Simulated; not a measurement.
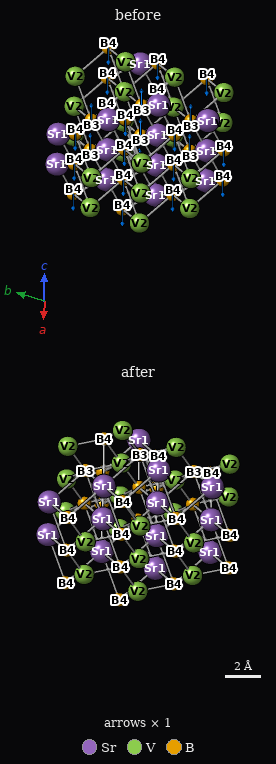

The structure of crystalline SrVB2 (built on the layered alpha-NaFeO2 type) (coarse preliminary run) before (top) and after (bottom) a relaxation, at one scale. The blue arrows give the displacements (the part carried along by the change of the cell is left out), at their true length.

A ball-and-stick model of the atoms within 5.8 Å of the atom that moves most (axes of the conventional cell (3 times the calculation's cell)), seen from a free direction. Lengths and directions refer to the drawn axes.

Case: layered alpha-NaFeO2 type (R-3m, No. 166).

Theory: DFT PBE, scalar-relativistic, plane waves, PAW.

Input
```yaml
crystal:
  lattice:
    - [1.6752409991, 0.9672008417, 5.8950459615]
    - [-1.6752409991, 0.9672008417, 5.8950459615]
    - [0.0, -1.9344016836, 5.8950459615]
  atoms:
    - { symbol: Sr, position: [0.5, 0.5, 0.5] }
    - { symbol: V, position: [0.0, 0.0, 0.0], spin: 2.52 }
    - { symbol: B, position: [0.222, 0.222, 0.222] }
    - { symbol: B, position: [0.778, 0.778, 0.778] }
basis:
  ecutwfc: 420
kpoints:
  mp_grid: { grid: [6, 6, 6] }
hamiltonian:
  xc: pbe
scf:
  occupations: { method: gaussian, width: 0.1 }
  lower_state_search: "off"
output:
  forces: true
  stress: true
  eigenvalues: true
  populations: true
magnetization:
  spin_polarized: true
relax:
  adjacent_minimum: "off"
  f_tol: 0.04
  max_steps: 70
  cell: { stress_tol: 0.4 }
```

Run as
```bash
dft run input.yaml --threads 1 --pin off --max-ram 2560MiB --backend cpu --events-out ev --progress --plain --runs-dir out
```

Describe what moved and what it gained.

The energy falls by 2313 meV per atom in 9 accepted moves (10 points after the start). Largest force component: 5.4 eV/Å at the start, 0.00079 eV/Å at the end. Pressure: 22.91 GPa at the start and 0.13 GPa at the end. At 1 point the geometry stayed and the basis and grid were re-selected for the new cell (energy shift of 3.0 meV per atom at most each time). The largest moves relative to the cell, 1.28 Å, are those of B3 and B4. B3 goes along +c. V and Sr stay in place. The volume changes by +8.8 %, with a = b 3.350 → 3.651 Å (+9.0 %), c 17.685 → 16.199 Å (−8.4 %). Near-neighbour distances that change, for instance: Sr1–B3 4.916 → 3.226 Å, Sr1–B3 (another image) 2.168 → 3.028 Å, V2–B3 2.760 → 2.173 Å, Sr1–Sr1 3.350 → 3.651 Å. New near contacts form, among them: Sr1–B3 (4.92 → 3.23 Å), Sr1–B4 (4.92 → 3.23 Å). Bond angles that change, for instance: V2–B4–V2 74.7° → 114.3°, B3–V2–B4 105.3° → 65.7°, B3–V2–B3 74.7° → 114.3°. The space group stays R-3m (No. 166). The program noted that the starting moments weren't kept.

Timing: the PBE cell relaxation behind this (4 atoms in its input) took 79 s (wall time) on one thread of Arm Neoverse V2, with a peak memory of 0.38 GiB. The host was shared, and the program was a development build.
